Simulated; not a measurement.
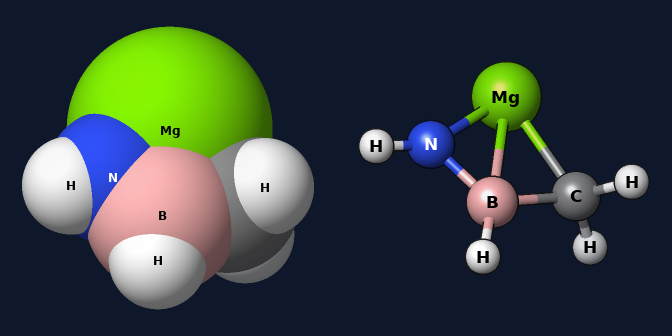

Two views of one molecule.

The computed structure is the end point of a PBE-D4/def2-SVP optimisation. No frequency run is at hand to confirm it as a minimum.

Question: Which formula does it have?

Answer: CH4BMgN, 8 atoms: 1 carbon, 4 hydrogen, 1 boron, 1 magnesium and 1 nitrogen.

Question: How many sets of symmetry-equivalent atoms are there?

Answer: 7: 1 C, 1 B, 1 Mg, 1 N, 2 H, 1 H, 1 H.

Question: What is the point group of this geometry?

Answer: Cs.

Question: Count the bonded pairs by element.

Answer: 2 C–H, 1 C–B, 1 B–Mg, 1 Mg–N, 1 C–Mg, 1 B–H, 1 N–H, 1 B–N. Sticks follow a distance rule.

Time and hardware: the run behind this (8 atoms in its input) took 36 s on 2 threads of AMD EPYC 7B13. The host was shared with other jobs. The program was a development build.
